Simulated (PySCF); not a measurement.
## Spin–spin coupling calculation of C₃H₄ClNSi

The run: spin–spin coupling calculation of C₃H₄ClNSi. Method and program: PBE0/MINI indirect spin-spin coupling, non-relativistic, gas phase (PySCF 2.14.0).

The geometry comes from this level: GFN2-xTB. It belongs to a series of runs on one base structure; here: PBE0/MINI; aux def2-qzvpp-jkfit.

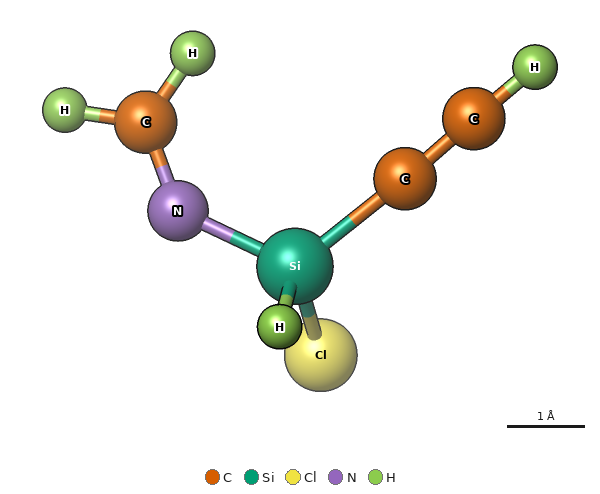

Figure 1. The structure (ball-and-stick view, seen at a tilt). Bond lengths as drawn: Cl–Si 2.02 Å, C–C 1.20 Å, C–H 1.05 to 1.09 Å, C–N 1.25 Å, C–Si 1.85 Å, H–Si 1.46 Å and N–Si 1.72 Å.

The input:
```
{"job": {"kind": "j", "xc": "PBE0", "basis": "MINI", "scf": {"aux": "def2-qzvpp-jkfit"}}, "charge": 0, "multiplicity": 1}
C     -2.355307    -1.071149     0.022580
C     -1.540089    -0.189514     0.085737
Si    -0.219132     1.109404     0.173360
Cl    -0.248877     2.146867    -1.559262
N      1.405902     0.550938     0.314233
C      1.966216    -0.560534     0.375924
H     -3.083135    -1.829348    -0.033027
H     -0.413033     1.974056     1.328715
H      1.446676    -1.522779     0.354983
H      3.049662    -0.603286     0.459394
```

The first line tells a small driver script what to run in PySCF; the rest is the geometry in Å.

Run on 1 CPU thread, shared host.

Command:
```bash
OMP_NUM_THREADS=1 python <driver script> task.json out
```

What the program printed:
```
final grid: 89776 points
cycle   1  E = -915.3469573206  dE =  6.024e-01  |g| = 4.154e-01  |ddm| = 5.127e+00
cycle   2  E = -915.2848214274  dE =  6.214e-02  |g| = 6.638e-01  |ddm| = 1.678e+00
cycle   3  E = -915.4115402865  dE = -1.267e-01  |g| = 7.775e-02  |ddm| = 9.794e-01
cycle   4  E = -915.4138922445  dE = -2.352e-03  |g| = 2.168e-02  |ddm| = 1.977e-01
cycle   5  E = -915.4139659911  dE = -7.375e-05  |g| = 1.662e-02  |ddm| = 4.683e-02
cycle   6  E = -915.4140460435  dE = -8.005e-05  |g| = 1.794e-03  |ddm| = 2.210e-02
cycle   7  E = -915.4140475007  dE = -1.457e-06  |g| = 2.027e-04  |ddm| = 4.752e-03
cycle   8  E = -915.4140475142  dE = -1.350e-08  |g| = 5.165e-05  |ddm| = 4.958e-04
cycle   9  E = -915.4140475152  dE = -9.438e-10  |g| = 8.722e-06  |ddm| = 1.057e-04
converged SCF energy = -915.4140475152

Indirect spin-spin couplings (Hz)
  i      j    bonds     total        FC       PSO       DSO        SD
  0 C    1 C    1     75.097    70.097     4.864     0.136         -
  0 C    2 Si   2     -2.254    -1.789    -0.372     0.054    -0.147
  0 C    4 N    3      0.341     0.140     0.132     0.022     0.047
  0 C    5 C    4     -0.290    -0.227    -0.037    -0.027         -
  0 C    6 H    1    131.762   132.354    -1.384     0.791         -
  0 C    7 H    3      3.554     3.761     0.084    -0.291         -
  0 C    8 H    5      0.302     0.404    -0.169     0.068         -
  0 C    9 H    5      0.221     0.459    -0.019    -0.220         -
  1 C    2 Si   1    -32.850   -34.632     2.210    -0.140    -0.288
  1 C    4 N    2      0.431     0.576    -0.040     0.003    -0.108
  1 C    5 C    3     -0.873    -0.864    -0.014     0.004         -
  1 C    6 H    2      9.003     6.466     3.588    -1.051         -
  1 C    7 H    2     13.149    13.041     0.191    -0.083         -
  1 C    8 H    4      3.888     3.559     0.091     0.238         -
  1 C    9 H    4      2.393     2.502     0.117    -0.226         -
  2 Si   4 N    1    -11.215    -8.468    -2.814     0.059     0.008
  2 Si   5 C    2      4.140     4.123     0.014     0.052    -0.049
  2 Si   6 H    3     -1.038    -1.236     0.003     0.228    -0.034
  2 Si   7 H    1   -167.397  -167.332     0.713    -0.552    -0.227
  2 Si   8 H    3     -4.434    -4.524     0.110     0.033    -0.052
  2 Si   9 H    3    -13.217   -13.529     0.072     0.305    -0.065
  4 N    5 C    1     -3.254    -9.445     7.940    -0.095    -1.654
  4 N    7 H    2     -7.019    -7.167     0.125     0.007     0.015
  4 N    8 H    2      3.230     0.981     2.240     0.179    -0.170
  4 N    9 H    2     -5.507    -7.847     2.304     0.155    -0.119
  5 C    7 H    3      4.521     4.979    -0.088    -0.371         -
  5 C    8 H    1     85.022    84.539    -0.499     0.981         -
  5 C    9 H    1     94.182    93.622    -0.374     0.933         -
  6 H    7 H    4     -1.415    -0.445     0.102    -1.072         -
  6 H    8 H    6     -0.152     0.018    -0.062    -0.108         -
  6 H    9 H    6     -0.701    -0.011     0.088    -0.778         -
  7 H    8 H    4     -2.162    -1.089     0.093    -1.166         -
  7 H    9 H    4     -2.306    -1.220     0.103    -1.189         -
  8 H    9 H    2      4.343     6.392     0.580    -2.630         -
```

Summary:

| quantity | value |
| --- | --- |
| outcome | converged |
| total energy | −915.414048 hartree |
| HOMO | −8.62 eV |
| LUMO | −2.75 eV |
| dipole moment | 2.31 D |
| wall time | 3.2 s |
| peak memory | 0.6 GiB |

Settings chosen away from the usual ones: PBE0/MINI; aux def2-qzvpp-jkfit.

Hardware: one thread of Intel Xeon 6975P-C. The machine was shared with other jobs.
